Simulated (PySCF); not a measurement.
System: C$_{2}$H$_{8}$AlBS$_{2}$.

```csv
atom,x (Å),y (Å),z (Å)
B,-2.2412,-0.0651,-0.2156
C,-2.4342,0.2548,1.2882
S,-1.5505,1.6738,0.5182
Al,0.2352,0.2958,0.3702
S,1.8547,0.6808,-1.0477
C,3.1113,-0.3403,-0.1853
H,-3.0771,0.0324,-1.0233
H,-1.2557,-0.7787,-0.4719
H,-1.8384,-0.2244,2.0652
H,-3.3822,0.5987,1.6808
H,0.4952,-0.5283,1.6380
H,3.4092,-1.1441,-0.8506
H,2.7092,-0.7512,0.7412
H,3.9637,0.2953,0.0306
```

Geometry: GFN2-xTB.

All numbers below come from PBE0/pcSseg-1, SCF density, gas phase, non-relativistic in PySCF 2.14.0.

**Predict the electron density and electron localisation function between the atoms.**

C–S (1.83 Å): ρ is about 1.2 e/Å³ halfway; the ELF peaks at about 0.90 between the atoms (a shared electron pair).
Al–S (2.19 Å): the density is about 0.7 e/Å³ at the midpoint; the ELF peaks at about 0.90 in the valence shell of S, 1.0 Å from its nucleus, and is about 0.90 at the midpoint.
C–H (1.09 Å): ρ at the midpoint is about 2 e/Å³; the ELF climbs to about 1 towards the hydrogen, as it does in any bond to H: an ordinary covalent bond to hydrogen.

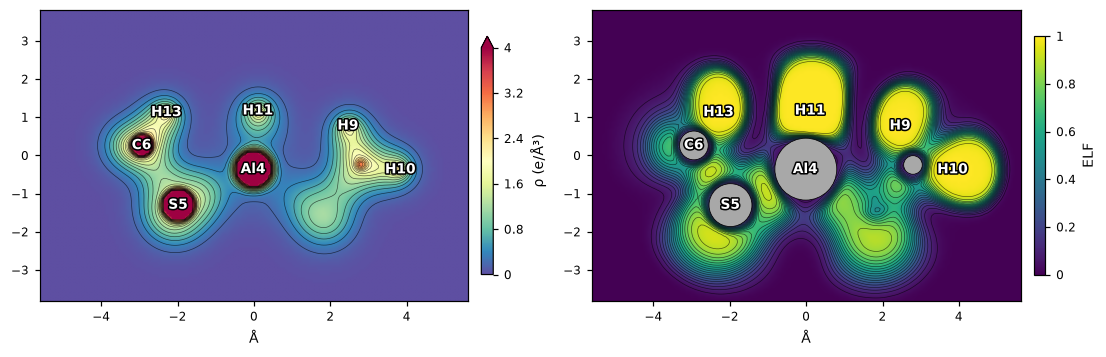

Computed electron density and electron localisation function on the plane of atoms Al4, S5 and C6, in this order. Grey discs cover the atomic cores in the ELF map. 

The PBE0/pcSseg-1 NMR shielding run behind this (14 atoms in its input) took 29 s of wall time on one thread of Arm Neoverse V2, with a peak memory of 0.74 GiB. The host was shared, so the time is rough.
